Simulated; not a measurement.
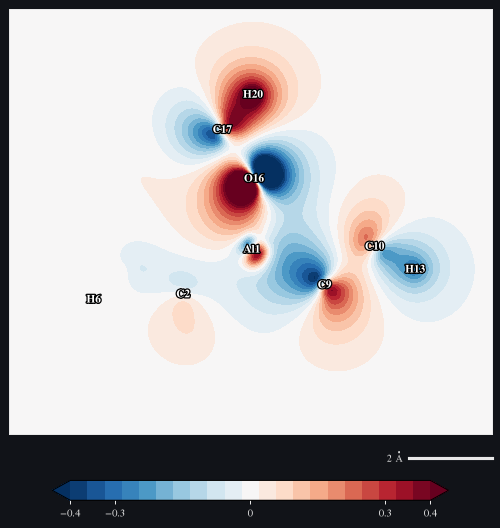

Figure 1: C₇H₁₇AlO (AlEt2(OiPr)). The HOMO−1 on the plane of atoms O16, C17 and H20 (values in Å⁻³ᐟ²; the overall sign is arbitrary).

Geometry: PBE-D4/def2-SVP; not at a stationary point (largest force 0.6 eV/Å).

Level of theory: RKS PBE0-D4/def2-TZVP.

```xyz
26

Al    0.2932    0.9332    0.4057
C     2.1730    0.3602    0.6501
C     2.5437   -1.1294    0.6383
H     2.5117    0.8367    1.5999
H     2.7508    0.9030   -0.1366
H     3.6338   -1.2978    0.7748
H     2.0286   -1.6916    1.4456
H     2.2617   -1.6196   -0.3172
C    -0.2935    2.7350    0.9530
C    -1.7591    3.0996    0.6687
H     0.3945    3.4686    0.4688
H    -0.0673    2.8412    2.0409
H    -2.0151    4.1278    1.0055
H    -1.9943    3.0405   -0.4150
H    -2.4607    2.4036    1.1753
O    -0.9530   -0.0147   -0.3104
C    -1.2642   -1.2479   -0.9137
C    -1.1367   -2.3982    0.0899
C    -0.4162   -1.4782   -2.1683
H    -2.3336   -1.1939   -1.2333
H    -0.0808   -2.5224    0.4095
H    -1.4774   -3.3577   -0.3503
H    -1.7514   -2.1933    0.9891
H    -0.5228   -0.6253   -2.8683
H     0.6576   -1.5773   -1.9017
H    -0.7225   -2.4020   -2.7003
```

Question: Where does this orbital lie, and at what energy?

Answer: Its weight (Hirshfeld) is mainly on O16 (about 35 %), C17 (about 10 %), C9 (about 10 %), Al1 (about 10 %) and H20 (about 10 %). Its energy is −7.75 eV.

Timing: the PBE0-D4/def2-TZVP single point behind this (26 atoms in its input) needed 3.3 s on one NVIDIA H100 GPU, with 2 threads of AMD EPYC 7R13. The command was `dft run in.yaml --threads 2 --pin off --events-out ev --progress --plain --max-ram 22528MiB --backend cuda --devices 0, --max-vram 18GiB`. The host and GPU were shared with other jobs. The program was a development build.
